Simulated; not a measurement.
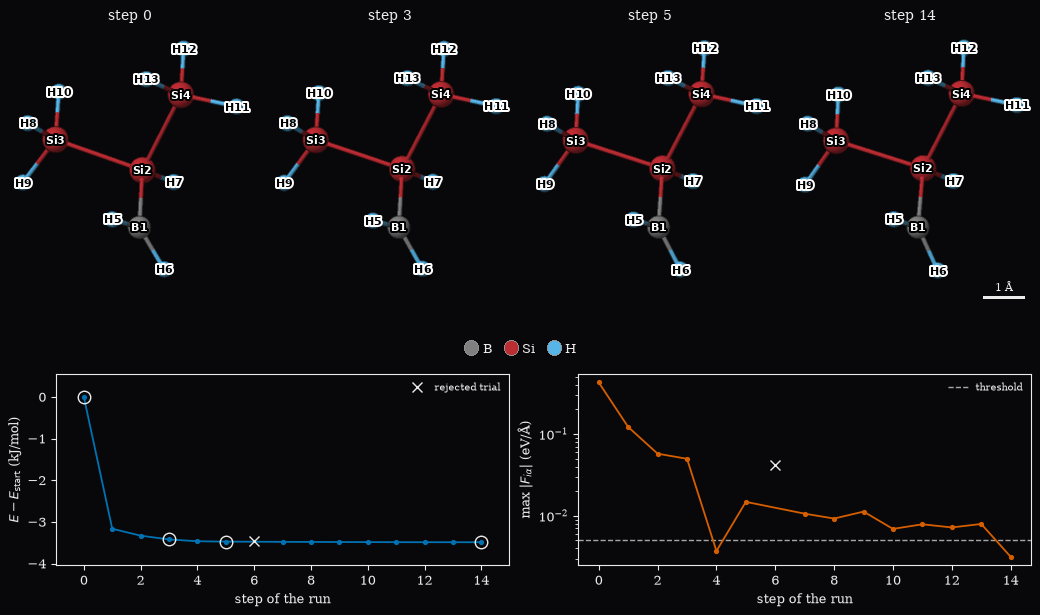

Frames of a relaxation of BSi₃H₉, marked on the history of the run. The picture is a ball-and-stick view, seen at a tilt.

The start comes from PBE-D4/def2-SVP.

Computed with an electronic-structure code, RKS PBE0-D4/def2-TZVP.

The input:
```yaml
crystal:
  periodic: [false, false, false]
  atoms:
    - {symbol: B, position_ang: [-0.323384, 1.873983, -1.061856]}
    - {symbol: Si, position_ang: [0.483273, 0.096283, -0.660474]}
    - {symbol: Si, position_ang: [1.393832, 0.061679, 1.516197]}
    - {symbol: Si, position_ang: [-1.340315, -1.404182, -0.486142]}
    - {symbol: H, position_ang: [-1.079748, 2.359434, -0.240917]}
    - {symbol: H, position_ang: [-0.123561, 2.480709, -2.097114]}
    - {symbol: H, position_ang: [1.474944, -0.453733, -1.654913]}
    - {symbol: H, position_ang: [0.330079, 0.492359, 2.490346]}
    - {symbol: H, position_ang: [2.571756, 0.991256, 1.642217]}
    - {symbol: H, position_ang: [1.842875, -1.332124, 1.868117]}
    - {symbol: H, position_ang: [-2.124802, -1.483905, -1.768129]}
    - {symbol: H, position_ang: [-0.830081, -2.779823, -0.146933]}
    - {symbol: H, position_ang: [-2.254369, -0.936537, 0.614301]}
basis:
  gaussian: {orbitals: def2-TZVP}
hamiltonian: {xc: pbe0, dispersion: d4}
relax: {f_tol: 0.005, max_steps: 150}
```

Launched with:
```bash
dft run in.yaml --threads 4 --pin off --events-out ev --progress --plain --max-ram 10444MiB
```

What happens along the run?

After 13 accepted moves (14 points after the start) the energy has fallen by 3.49 kJ/mol. The largest force component goes from 0.43 to 0.0032 eV/Å. The line search rejected the trial step at point 6 of the run, counted from 0. The forces were under the threshold at step 4 (counted from 0), but the run went on from there. H6 moves most after the best rigid fit: 0.19 Å. Largest moves by element: H 0.19 Å, Si 0.06 Å, B 0.04 Å. Among the contacts that change: Si2–Si4 2.368 → 2.345 Å, B1–H6 1.216 → 1.195 Å, B1–H5 1.217 → 1.197 Å, Si2–H7 1.508 → 1.491 Å. Bond angles that change, for instance: B1–Si2–Si4 105.6° → 108.4°, B1–Si2–Si3 110.8° → 108.5°. From step 0 to 3: H6 moves most (0.07 Å), energy −3.42 kJ/mol. From step 3 to 5: H6 moves most (0.06 Å), energy −0.05 kJ/mol. From step 5 to 14: H6 moves most (0.08 Å), energy −0.01 kJ/mol.

Run time: the PBE0-D4/def2-TZVP relaxation behind this (13 atoms in its input) needed 42 s of wall time on 4 threads of Arm Neoverse V2. The host was shared with other jobs. The program was a development build.
